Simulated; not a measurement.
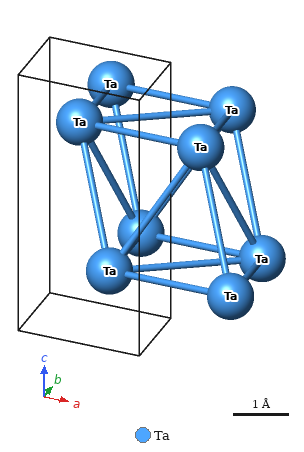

Solid Ta (built on the hcp type) (coarse preliminary run), before the relaxation. Style: ball-and-stick. Shown: the cell of the calculation, repeated 2 × 2 × 1 with one cell outlined, slightly off an axis.

All numbers below come from DFT PBE, scalar-relativistic, plane waves, PAW.

Input file:
```yaml
crystal:
  lattice:
    - [2.9486675574, 0.0, 0.0]
    - [-1.4743337787, 2.5536210121, 0.0]
    - [0.0, 0.0, 4.8161570105]
  atoms:
    - { symbol: Ta, position: [0.3333333333, 0.6666666667, 0.75] }
    - { symbol: Ta, position: [0.6666666667, 0.3333333333, 0.25] }
basis:
  ecutwfc: 600
  ecutrho_ratio: 5
kpoints:
  mp_grid: { grid: [8, 8, 4] }
hamiltonian:
  xc: pbe
scf:
  occupations: { method: gaussian, width: 0.05 }
output:
  forces: true
  stress: true
  eigenvalues: true
relax:
  f_tol: 0.03
  max_steps: 60
  cell: { stress_tol: 0.3 }
```

Question: Predict the outcome.

Answer: No atom moves by more than 0.005 Å relative to the cell. Cell: a = b 2.949 → 2.901 Å (−1.6 %), c 4.816 → 5.140 Å (+6.7 %). Volume +3.3 %. Near-neighbour distances that change, for instance: Ta1–Ta2 2.949 → 3.067 Å, Ta1–Ta1 2.949 → 2.901 Å. The space group stays P6_3/mmc (No. 194). After 3 accepted moves (4 points after the start) the energy has fallen by 59.3 meV per atom. All forces vanish by symmetry, so only the cell relaxes. The pressure goes from 5.72 to 0.00 GPa. The SCF was repeated once at an unchanged geometry on a basis and grid sized afresh for the cell, which shifted the energy by less than 0.05 meV per atom at most. The run took about 11 core-seconds on a shared host.

The structure at the end:

```
Ta
1.0
     2.90084    0.00000    0.00000
    -1.45042    2.51220    0.00000
     0.00000    0.00000    5.13963
Ta
2
Direct
  0.33333 0.66667 0.75000
  0.66667 0.33333 0.25000
```

After the run, drawn alike:

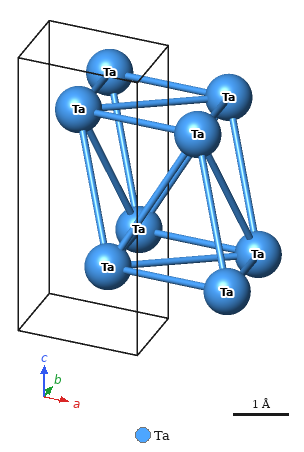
